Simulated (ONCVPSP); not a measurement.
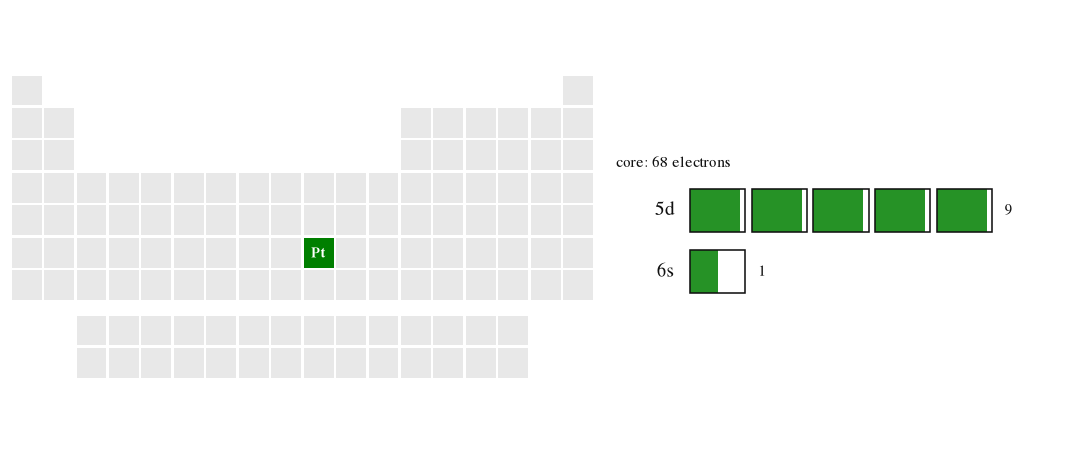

Left, the place of platinum in the periodic table; right, the valence shells of the reference configuration: a box for each of the 2l + 1 orbitals, shaded by the share of the shell that is filled, with the electron count at the right.

Pt: pseudopotential generation

Platinum (Pt, Z = 78), core [Xe] 4f14, reference valence 5d9 6s1, valence charge 10. Level asked for: ONCV potential, Wu-Cohen, fully relativistic, made with ONCVPSP 4.0.1.

**What the run reported**

- outcome: ended with an error
- hardware: 1 CPU thread, shared host
- wall time: 0.58 s

**What went wrong**

The generator stopped with the message “ERROR pspot: first pseudo wave function has node, program will stop”. In words: the optimised pseudo-wave of the first projector has a node, so the radial equation cannot be inverted for a potential. It was at work on the s channel when it stopped.

**Input**
```
# ATOM AND REFERENCE CONFIGURATION
# atsym  z   nc   nv     iexc    psfile
  Pt 78.00   12    2  -118130      upf
#
#   n    l    f
    1    0    2.00
    2    0    2.00
    2    1    6.00
    3    0    2.00
    3    1    6.00
    3    2   10.00
    4    0    2.00
    4    1    6.00
    4    2   10.00
    4    3   14.00
    5    0    2.00
    5    1    6.00
    5    2    9.00
    6    0    1.00
#
# PSEUDOPOTENTIAL AND OPTIMIZATION
# lmax
    2
#
#   l,   rc,      ep,       ncon, nbas, qcut
    0    2.20    0.00    4    7    3.30
    1    1.85    0.09    4    7    3.90
    2    2.30    0.00    4    9    5.50
#
# LOCAL POTENTIAL
# lloc, lpopt,  rc(5),   dvloc0
    4    5    1.35    4.00
#
# VANDERBILT-KLEINMAN-BYLANDER PROJECTORs
# l, nproj, debl
    0    1    0.70
    1    2    0.40
    2    2    3.70
#
# MODEL CORE CHARGE
# icmod, fcfact, rcfact
    1    0.45    0.00
#
# LOG DERIVATIVE ANALYSIS
# epsh1, epsh2, depsh
   -2.00    5.00    0.02
#
# OUTPUT GRID
# rlmax, drl
    6.00    0.01
#
# TEST CONFIGURATIONS
# ncnf
    4
# nvcnf
#   n    l    f
    2
    5    2    9.00
    6    0    0.00
#
    2
    5    2    8.00
    6    0    0.00
#
    2
    5    2    7.00
    6    0    0.00
#
    2
    5    2    9.50
    6    0    0.50
#
```

Command:
```bash
oncvpspr.x < Pt.dat > Pt.out
```

**The program's output (extracts)**
```
ONCVPSP  (Optimized Norm-Conservinng Vanderbilt PSeudopotential)
relativistic version 4.0.1

#   n    l    f        energy (Ha)
    1    0    2.00    -2.8777667D+03
    2    0    2.00    -5.0514065D+02
    2    1    6.00    -4.2058501D+02    -4.8413851D+02
    3    0    2.00    -1.1863663D+02
    3    1    6.00    -9.5244452D+01    -1.0921412D+02
    3    2   10.00    -7.6547863D+01    -7.9558312D+01
    4    0    2.00    -2.5485769D+01
    4    1    6.00    -1.8160742D+01    -2.1489555D+01
    4    2   10.00    -1.0998892D+01    -1.1617692D+01
    4    3   14.00    -2.5142196D+00    -2.6411624D+00
    5    0    2.00    -3.7354202D+00
    5    1    6.00    -1.9102459D+00    -2.4607212D+00
    5    2    9.00    -2.0829871D-01    -2.5714079D-01
    6    0    1.00    -2.1014552D-01

Reference configufation results
  iterations    27
  all-electron total energy (Ha)   -1.84455275D+04

Begin loop to  construct optimized pseudo wave functions
and semi-local pseudopoentials for all angular momenta

Calculating optimized projector #   1

 for l=   0

    Fraction of norm inside rc  0.272890
    Optimizing pswf for qcut=   3.31 a_B^-1,  ecut=   5.47 Ha
    Residual kinetic energy error=  1.65D-04 Ha
 ERROR pspot:  first pseudo wave function has node,          program will stop
 ERROR pspot: try changing psp parameters for this l
```

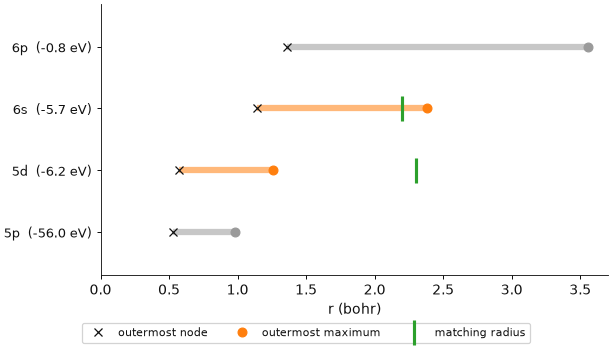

Outer shells of the all-electron reference atom: each bar runs from the outermost node (or the nucleus) to the outermost maximum of u(r); the tick is the radius chosen for the pseudo-wave. Shells without a tick have no pseudo-wave of their own. Levels, nodes and maxima are from ld1.x, scalar-relativistic.

- Radii against the shells: 5d: 2.30 bohr, outside the maximum; 6s: 2.20 bohr, between node and maximum.
